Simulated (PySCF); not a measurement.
## Geometry relaxation, with input and output: BSi₄H₁₁O₃ (part 1 of 2)

System: BSi₄H₁₁O₃, SMILES B[SiH2]O[SiH](O[SiH3])O[SiH3].
Method: PBE0-D3(BJ)/def2-SVP geometry optimisation, gas phase (PySCF 2.14.0).

It belongs to a series of runs on one base structure; here: H on Si replaced by BH2.

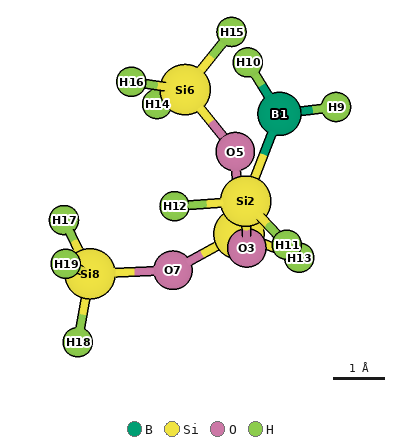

Fig. 1: The structure as given in the input (ball-and-stick view, seen at a tilt; atoms are numbered from 1 in the order of the input). Bond lengths as drawn: B–H 1.19 to 1.20 Å, B–Si 1.94 Å, H–Si 1.45 to 1.48 Å and O–Si 1.59 to 1.64 Å.

## The input
```
{"job": {"xc": "PBE0", "basis": "def2-SVP", "d3": "d3bj", "grid": 1, "shake": 0.01, "kind": "geom"}, "charge": 0, "multiplicity": 1}
B     -2.642190     0.602650    -0.228590
Si    -2.067160    -1.092250    -0.977070
O     -0.924880    -1.595820     0.089560
Si     0.145420    -0.871700     1.102440
O     -0.185310     0.718030     1.018480
Si     0.432110     2.149270     0.544020
O      1.645420    -1.186360     0.681400
Si     2.777550    -1.015970    -0.479220
H     -3.185720     0.674640     0.834290
H     -2.544260     1.642550    -0.792570
H     -2.951240    -2.272230    -0.969180
H     -1.368000    -1.100060    -2.279090
H     -0.095140    -1.307340     2.460150
H      1.757700     2.325080     1.124190
H     -0.525080     3.091980     1.097100
H      0.484790     2.188750    -0.909220
H      3.388580     0.305600    -0.307960
H      3.663460    -2.120210    -0.181320
H      2.163230    -1.129560    -1.806670
```

The first line tells a small driver script what to run in PySCF; the rest is the geometry in Å.

Run on 1 CPU thread, shared host.

Run as:
```bash
OMP_NUM_THREADS=1 python <driver script> task.json out
```

## Output
```
step   0  E = -1413.96658418  max force = 0.036101
step   1  E = -1413.98468940  max force = 0.012430
step   2  E = -1413.98960295  max force = 0.008354
step   3  E = -1413.99175458  max force = 0.021326
step   4  E = -1413.99193476  max force = 0.026915
step   5  E = -1413.99719966  max force = 0.018077
step   6  E = -1414.00042389  max force = 0.016145
step   7  E = -1414.00222568  max force = 0.009138
step   8  E = -1414.00049216  max force = 0.017639
step   9  E = -1414.00481931  max force = 0.007491
step  10  E = -1414.00601470  max force = 0.003398
step  11  E = -1414.00653145  max force = 0.005767
step  12  E = -1414.00706540  max force = 0.004340
step  13  E = -1414.00755571  max force = 0.002494
step  14  E = -1414.00774796  max force = 0.002519
step  15  E = -1414.00785230  max force = 0.001220
step  16  E = -1414.00788867  max force = 0.001092
step  17  E = -1414.00790796  max force = 0.000809
step  18  E = -1414.00792967  max force = 0.000963
step  19  E = -1414.00795097  max force = 0.001101
step  20  E = -1414.00796547  max force = 0.000741
step  21  E = -1414.00797139  max force = 0.000259
optimisation converged
```

## Trajectory as extended XYZ (Å, eV, eV/Å), 22 frames, from step=0 to step=21
```
19
Properties=species:S:1:pos:R:3:forces:R:3 step=0 energy=-38475.99054
B    -2.6422    0.6027   -0.2286   -0.6297   0.8711   0.3264
Si   -2.0672   -1.0922   -0.9771    0.2174  -1.2107  -0.6279
O    -0.9249   -1.5958    0.0896    1.3758  -0.3653   1.1215
Si    0.1454   -0.8717    1.1024   -1.8564  -0.9036   0.2729
O    -0.1853    0.7180    1.0185   -0.6768  -0.1702  -0.0005
Si    0.4321    2.1493    0.5440   -0.0913   0.5660   0.1881
O     1.6454   -1.1864    0.6814    0.5530  -0.1611   0.3470
Si    2.7776   -1.0160   -0.4792    0.1762  -0.0382  -0.1918
H    -3.1857    0.6746    0.8343   -0.0619  -0.1794   0.3105
H    -2.5443    1.6425   -0.7926    0.2078   0.4986  -0.2881
H    -2.9512   -2.2722   -0.9692   -0.7831   0.0197  -0.2391
H    -1.3680   -1.1001   -2.2791   -0.0834   0.2843  -0.5423
H    -0.0951   -1.3073    2.4602    0.0173  -0.2462   0.5730
H     1.7577    2.3251    1.1242    0.6619   0.1678   0.1907
H    -0.5251    3.0920    1.0971   -0.2785   0.8109   0.0836
H     0.4848    2.1888   -0.9092    0.1179   0.1424  -0.7599
H     3.3886    0.3056   -0.3080    0.3720   0.4222  -0.0840
H     3.6635   -2.1202   -0.1813    0.8664  -0.4960  -0.1816
H     2.1632   -1.1296   -1.8067   -0.1045  -0.0123  -0.4985
19
Properties=species:S:1:pos:R:3:forces:R:3 step=1 energy=-38476.48321
B    -2.5940    0.6179   -0.1573   -0.1447   0.4426   0.1730
Si   -2.0752   -1.1105   -0.9889    0.4057  -0.6392   0.0713
O    -0.9288   -1.6743    0.1068    0.2843  -0.2040   0.0829
Si    0.1062   -0.9145    1.1188   -0.3778  -0.2266   0.0077
O    -0.2524    0.7031    0.9996   -0.2734  -0.0713  -0.2519
Si    0.3616    2.1707    0.5066   -0.1127   0.0136   0.1994
O     1.6551   -1.2089    0.7015    0.0528   0.1621   0.0702
Si    2.8324   -1.0431   -0.4571   -0.2264  -0.0962   0.1737
H    -3.1395    0.6313    0.9143   -0.0560  -0.1135   0.1293
H    -2.4475    1.6904   -0.6787    0.0933   0.1664  -0.1245
H    -3.0786   -2.2104   -1.0438   -0.2995   0.1523  -0.1031
H    -1.3970   -1.0580   -2.3161   -0.0768   0.1319  -0.1746
H    -0.1289   -1.3449    2.4963    0.0856  -0.0709   0.2274
H     1.6995    2.3720    1.1064    0.2253   0.0420   0.0648
H    -0.5858    3.1874    1.0019   -0.0746   0.2664   0.0012
H     0.4584    2.1994   -0.9686    0.0521   0.0341  -0.2532
H     3.4425    0.3011   -0.3192    0.1528   0.1458  -0.0281
H     3.8030   -2.1197   -0.1929    0.3173  -0.1255  -0.0741
H     2.2389   -1.1814   -1.8090   -0.0273  -0.0101  -0.1915
19
Properties=species:S:1:pos:R:3:forces:R:3 step=2 energy=-38476.61691
B    -2.4299    0.6614   -0.0503    0.3665   0.1504   0.3133
Si   -2.0439   -1.0768   -0.9825    0.0063  -0.0582  -0.0472
O    -0.9370   -1.7483    0.0966    0.2260  -0.4296  -0.0003
Si    0.0736   -0.9719    1.1162   -0.1243  -0.3374   0.1259
O    -0.3375    0.6352    0.9439   -0.4177   0.0714  -0.2382
Si    0.2500    2.1119    0.4237    0.0588   0.3505   0.0172
O     1.6417   -1.2167    0.7226    0.0151   0.1656   0.0349
Si    2.8327   -1.0311   -0.4255   -0.0811  -0.0578   0.0265
H    -2.9799    0.6226    1.0235   -0.1466  -0.0068  -0.0205
H    -2.1953    1.7558   -0.5054   -0.1688  -0.0048  -0.1423
H    -3.1633   -2.0578   -1.1087   -0.0845   0.1008  -0.0222
H    -1.3751   -0.9777   -2.3177   -0.0360   0.0246  -0.0504
H    -0.1559   -1.3867    2.5088    0.0895   0.0097   0.0377
H     1.5755    2.3654    1.0540    0.0539  -0.0472   0.0358
H    -0.7246    3.1501    0.8438    0.0833   0.0723   0.0209
H     0.4011    2.0974   -1.0576    0.0329  -0.0096  -0.0364
H     3.3975    0.3442   -0.3180    0.0475   0.0229   0.0030
H     3.8750   -2.0535   -0.1550    0.0864  -0.0035  -0.0217
H     2.2654   -1.2160   -1.7914   -0.0071  -0.0134  -0.0359
19
Properties=species:S:1:pos:R:3:forces:R:3 step=3 energy=-38476.67546
B    -2.2474    0.6342    0.1653    1.0966  -0.1651   0.0766
Si   -2.0254   -1.0436   -0.9771   -0.8686   0.8286  -0.2128
O    -0.9551   -1.8806    0.0300    0.3163  -0.3502  -0.0219
Si   -0.0182   -1.0353    1.0605    0.5120  -0.5291   0.4777
O    -0.4830    0.5674    0.7917   -0.3852  -0.1975   0.1656
Si    0.1966    2.0297    0.2799    0.4407   0.7112  -0.1064
O     1.5851   -1.1769    0.7439   -0.0606   0.1471  -0.0479
Si    2.8172   -0.9604   -0.3628    0.1459  -0.0070  -0.1772
H    -2.8425    0.5047    1.2153   -0.1686   0.1152  -0.1198
H    -2.0032    1.7603   -0.2195   -0.9595  -0.0179  -0.4242
H    -3.2693   -1.8495   -1.1845    0.1478  -0.1199   0.0139
H    -1.3951   -0.8207   -2.3234    0.0648  -0.1560   0.0831
H    -0.2500   -1.4066    2.4735    0.0125   0.1101  -0.1487
H     1.4767    2.2143    1.0417   -0.1317  -0.1429  -0.0508
H    -0.7169    3.1747    0.5638    0.2437  -0.1185   0.0949
H     0.5204    1.9517   -1.1828   -0.1346  -0.0623   0.1800
H     3.2792    0.4659   -0.3215   -0.0709  -0.1233   0.0386
H     3.9683   -1.8578   -0.0247   -0.2031   0.0752   0.0375
H     2.3324   -1.2643   -1.7487    0.0025   0.0023   0.1417
19
Properties=species:S:1:pos:R:3:forces:R:3 step=4 energy=-38476.68037
B    -2.1783    0.6974    0.0118    0.3539  -1.3672   0.6015
Si   -2.0551   -1.1420   -0.9413   -0.9151   1.3840  -0.4191
O    -0.9481   -1.9799    0.0537    0.0397   0.1444  -0.1190
Si   -0.0431   -1.0820    1.0710    0.6840  -0.1737   0.5918
O    -0.5412    0.5353    0.8195   -0.3825   0.7218  -0.6128
Si    0.2632    1.9884    0.3950    0.9570   0.2190  -0.0498
O     1.5697   -1.1162    0.7467    0.0510   0.0489  -0.2044
Si    2.7876   -0.8560   -0.3749    0.3126   0.0716  -0.3682
H    -2.7845    0.5992    1.0677   -0.3544   0.3033  -0.3345
H    -2.1763    1.7628   -0.5895    0.2357  -0.1505   0.1778
H    -3.3889   -1.8263   -1.0083    0.2639  -0.2690   0.0991
H    -1.5733   -1.0142   -2.3670    0.1987  -0.3898   0.2302
H    -0.2055   -1.4463    2.5048   -0.0821   0.1162  -0.3506
H     1.5578    1.9519    1.1779   -0.3621   0.0323  -0.1431
H    -0.4613    3.2563    0.7363   -0.1088  -0.4691   0.0305
H     0.6188    1.9456   -1.0737   -0.2542  -0.0423   0.3717
H     3.1474    0.6095   -0.4137   -0.1518  -0.2965   0.0821
H     4.0523   -1.6155   -0.0414   -0.4956   0.0834   0.1028
H     2.3286   -1.2606   -1.7540    0.0102   0.0333   0.3140
19
Properties=species:S:1:pos:R:3:forces:R:3 step=5 energy=-38476.82363
B    -2.2931    0.6210    0.0818    0.5475  -0.3475  -0.0430
Si   -2.0706   -1.1184   -0.9788   -0.5283   0.9295  -0.0419
O    -0.9373   -1.9102    0.0236    0.1644   0.0171  -0.0019
Si   -0.0353   -1.0170    1.0540    0.4132  -0.1222   0.2150
O    -0.4975    0.6099    0.7882   -0.8141   0.0763  -0.2974
Si    0.3374    2.0456    0.3818    0.4947  -0.0254   0.0228
O     1.5732   -1.1021    0.7352    0.0526   0.0895  -0.0937
Si    2.8027   -0.8980   -0.3782    0.1799  -0.0455  -0.2191
H    -2.9367    0.4743    1.1058    0.0992   0.1510  -0.0520
H    -2.3058    1.7153   -0.4561    0.0247  -0.0788   0.0930
H    -3.3431   -1.8987   -1.1041    0.1876  -0.1954   0.0829
H    -1.5238   -0.9684   -2.3731    0.1193  -0.1975   0.1469
H    -0.2291   -1.3712    2.4775   -0.0731   0.0803  -0.1807
H     1.6091    2.0154    1.1824   -0.2135   0.0124  -0.0995
H    -0.4235    3.2822    0.7230   -0.1178  -0.2849   0.0038
H     0.6885    2.0013   -1.0766   -0.1655  -0.0029   0.1884
H     3.2058    0.5467   -0.4300   -0.0982  -0.1382   0.0516
H     4.0086   -1.7043    0.0078   -0.2775   0.0553   0.0572
H     2.3405   -1.3158   -1.7435    0.0050   0.0269   0.1675
19
Properties=species:S:1:pos:R:3:forces:R:3 step=6 energy=-38476.91137
B    -2.1470    0.6257    0.1318    0.5179  -0.1917   0.0927
Si   -2.0423   -1.0817   -0.9760   -0.8228   0.8302  -0.1851
O    -0.9362   -1.9262    0.0114    0.2660  -0.0587   0.0429
Si   -0.0405   -1.0325    1.0417    0.4678  -0.5384   0.2916
O    -0.5507    0.5797    0.7624   -0.0391  -0.1229  -0.0215
Si    0.2409    2.0341    0.3487    0.4104   0.4093  -0.0753
O     1.5661   -1.1125    0.7263   -0.1267   0.2015   0.0271
Si    2.7969   -0.9150   -0.3811    0.2038  -0.0554  -0.2276
H    -2.7753    0.5227    1.1676   -0.3135   0.0885  -0.1605
H    -2.1025    1.7257   -0.3859   -0.3487   0.0289  -0.1553
H    -3.3355   -1.8219   -1.1106    0.1542  -0.2237   0.0668
H    -1.4900   -0.9444   -2.3662    0.1407  -0.1739   0.0817
H    -0.2415   -1.3762    2.4613   -0.0585   0.0819  -0.0793
H     1.5059    2.0556    1.1487   -0.1047  -0.0690  -0.0421
H    -0.5806    3.2248    0.6896   -0.0014  -0.1600   0.0614
H     0.5813    1.9919   -1.1058   -0.1096  -0.0272   0.1069
H     3.1924    0.5265   -0.4399   -0.0699  -0.0538   0.0374
H     3.9861   -1.7188    0.0352   -0.1594   0.0174   0.0464
H     2.3424   -1.3501   -1.7384   -0.0064   0.0170   0.0919
19
Properties=species:S:1:pos:R:3:forces:R:3 step=7 energy=-38476.96040
B    -2.1546    0.6622    0.0403    0.3800  -0.0516   0.3706
Si   -2.0494   -1.0789   -0.9704   -0.0888   0.1596  -0.0049
O    -0.9231   -1.8752    0.0433    0.1913  -0.0959   0.1912
Si    0.0091   -1.0158    1.0725    0.0102  -0.4402  -0.1914
O    -0.5101    0.5958    0.8272   -0.4699  -0.0209  -0.4422
Si    0.2419    2.0712    0.4324    0.0490   0.2155   0.0301
O     1.5990   -1.1194    0.7026   -0.1571   0.2381   0.1581
Si    2.7973   -0.9482   -0.4400    0.0181  -0.1120  -0.0490
H    -2.8201    0.6397    1.0551   -0.2112   0.0314  -0.1316
H    -2.1048    1.7259   -0.5461    0.0269   0.0276   0.0057
H    -3.3013   -1.8886   -1.0591    0.0166  -0.0689   0.0583
H    -1.4467   -1.0798   -2.3411    0.0024   0.0242  -0.0529
H    -0.1856   -1.3676    2.4826    0.0130   0.0142   0.0894
H     1.5153    2.1257    1.1966    0.0836  -0.0494   0.0339
H    -0.6561    3.1705    0.8452    0.0151   0.0759   0.0558
H     0.5084    2.0797   -1.0269    0.0426   0.0167  -0.0674
H     3.2078    0.4805   -0.5063    0.0075   0.0826  -0.0034
H     3.9474   -1.7836   -0.0167    0.0808  -0.0425   0.0071
H     2.2956   -1.3867   -1.7705   -0.0102  -0.0046  -0.0573
19
Properties=species:S:1:pos:R:3:forces:R:3 step=8 energy=-38476.91322
B    -2.1009    0.7043    0.1298   -0.2105  -0.9070  -0.7132
Si   -2.0449   -1.0184   -0.9359   -0.1443   0.2176  -0.5331
O    -0.9106   -1.8951    0.0269    0.0138  -0.0007   0.2124
Si    0.0046   -1.0306    1.0539    0.0679  -0.4861  -0.1296
O    -0.5574    0.5714    0.7408   -0.2650   0.5672   0.3295
Si    0.2554    2.0458    0.3992    0.0837   0.2261   0.0785
O     1.6000   -1.0816    0.7013   -0.1772   0.2362   0.1496
Si    2.8126   -0.9451   -0.4367    0.0499  -0.0903  -0.0691
H    -2.9636    0.4748    0.9579    0.3360   0.4326   0.4966
H    -2.1542    1.7809   -0.4477    0.1109  -0.0872   0.1573
H    -3.3058   -1.8150   -1.0440    0.0419  -0.0784   0.0723
H    -1.4299   -1.0086   -2.3043   -0.0168  -0.0570  -0.0950
H    -0.2019   -1.3260    2.4787    0.0451   0.0253   0.0161
H     1.5186    1.9966    1.1860    0.0320  -0.0353  -0.0265
H    -0.5996    3.1664    0.8514    0.0567   0.0185   0.0442
H     0.5385    2.0852   -1.0586   -0.0091   0.0052   0.0008
H     3.1499    0.4977   -0.6103   -0.0158   0.0114   0.0019
H     4.0021   -1.6810    0.0686    0.0009  -0.0047   0.0069
H     2.3569   -1.5141   -1.7363   -0.0003   0.0067   0.0006
19
Properties=species:S:1:pos:R:3:forces:R:3 step=9 energy=-38477.03097
B    -2.0890    0.6679    0.0945   -0.1958  -0.2862  -0.2834
Si   -2.0617   -1.0606   -0.9535   -0.0642   0.1674  -0.2535
O    -0.9196   -1.9066    0.0272    0.1199   0.0222   0.2154
Si   -0.0091   -1.0261    1.0493   -0.0079  -0.3852  -0.1064
O    -0.5648    0.5882    0.7548   -0.1099   0.1798   0.0198
Si    0.2699    2.0572    0.4293    0.0121   0.0903   0.0606
O     1.5850   -1.0692    0.6955   -0.0824   0.2079   0.0956
Si    2.7969   -0.9262   -0.4437    0.0329  -0.0903  -0.0420
H    -2.9029    0.5702    0.9948    0.1569   0.1787   0.1749
H    -2.1250    1.7265   -0.5150    0.0978  -0.0053   0.0662
H    -3.3209   -1.8628   -1.0402    0.0429  -0.0566   0.0701
H    -1.4597   -1.0691   -2.3289   -0.0314  -0.0226  -0.0448
H    -0.2128   -1.3221    2.4748    0.0415   0.0093   0.0053
H     1.5346    1.9759    1.2124    0.0063  -0.0211  -0.0207
H    -0.5634    3.1875    0.8983    0.0069  -0.0041   0.0251
H     0.5518    2.1105   -1.0287   -0.0032   0.0089   0.0091
H     3.1261    0.5190   -0.6163   -0.0143   0.0006   0.0011
H     3.9912   -1.6565    0.0599   -0.0079  -0.0007   0.0034
H     2.3433   -1.4962   -1.7440   -0.0002   0.0069   0.0044
19
Properties=species:S:1:pos:R:3:forces:R:3 step=10 energy=-38477.06350
B    -2.0716    0.6750    0.0484   -0.1747  -0.0978   0.0166
Si   -2.0733   -1.0853   -0.9496   -0.0871  -0.0012  -0.0540
O    -0.9173   -1.9243    0.0327    0.0087   0.0472   0.0231
Si    0.0006   -1.0404    1.0368   -0.0487  -0.1029   0.0462
O    -0.5746    0.5750    0.7473    0.1563   0.1555  -0.1575
Si    0.2462    2.0669    0.4790   -0.0128  -0.0297   0.0922
O     1.5917   -1.0580    0.6782   -0.0068   0.1471   0.0277
Si    2.7988   -0.9307   -0.4694    0.0013  -0.0557  -0.0133
H    -2.8453    0.7369    0.9874   -0.0492  -0.0519  -0.0543
H    -2.0654    1.6989   -0.6205    0.1725   0.0024   0.0155
H    -3.3261   -1.9003   -0.9834    0.0149  -0.0350   0.0403
H    -1.5042   -1.1335   -2.3395   -0.0311   0.0245   0.0075
H    -0.1865   -1.3247    2.4673    0.0400  -0.0167   0.0006
H     1.4985    1.9654    1.2794    0.0221   0.0067  -0.0148
H    -0.6096    3.1674    0.9790    0.0077  -0.0019   0.0111
H     0.5530    2.1747   -0.9705   -0.0013   0.0125   0.0103
H     3.0857    0.5159   -0.6983   -0.0048  -0.0042   0.0008
H     4.0116   -1.6095    0.0616   -0.0096   0.0019  -0.0021
H     2.3576   -1.5619   -1.7452    0.0024  -0.0008   0.0042
19
Properties=species:S:1:pos:R:3:forces:R:3 step=11 energy=-38477.07756
B    -2.0519    0.6635   -0.0260   -0.1254   0.2716   0.1489
Si   -2.1098   -1.1300   -0.9470    0.2225  -0.0839   0.0087
O    -0.9241   -1.9278    0.0441   -0.0150   0.0755  -0.0118
Si   -0.0006   -1.0222    1.0207   -0.0626   0.0913   0.1367
O    -0.5731    0.6019    0.7356    0.0701  -0.1927  -0.2966
Si    0.2673    2.0996    0.5621   -0.0612  -0.1842   0.0897
O     1.5868   -1.0163    0.6526    0.1005   0.0674  -0.0597
Si    2.7864   -0.9284   -0.5075   -0.0488  -0.0393   0.0276
H    -2.8478    0.7734    0.8894   -0.0711  -0.0191  -0.0440
H    -1.9945    1.6638   -0.7288    0.0656  -0.0180   0.0020
H    -3.3561   -1.9543   -0.8989   -0.0075   0.0238   0.0397
H    -1.5764   -1.2472   -2.3464   -0.0587   0.0114  -0.0032
H    -0.1605   -1.2908    2.4576    0.0131  -0.0376   0.0030
H     1.5082    1.9355    1.3706   -0.0032   0.0198  -0.0086
H    -0.5860    3.1748    1.1182   -0.0281   0.0008  -0.0200
H     0.5972    2.2910   -0.8726   -0.0090   0.0190   0.0005
H     3.0230    0.5093   -0.8303    0.0087  -0.0007  -0.0024
H     4.0196   -1.5327    0.0639    0.0031   0.0010  -0.0085
H     2.3619   -1.6555   -1.7365    0.0070  -0.0061  -0.0019
```

The PBE0-D3(BJ)/def2-SVP geometry optimisation behind this (19 atoms in its input) needed 18 min of wall time on one thread of Intel Xeon at 2.5 GHz, with a peak memory of 0.87 GiB. The machine was shared with other jobs.
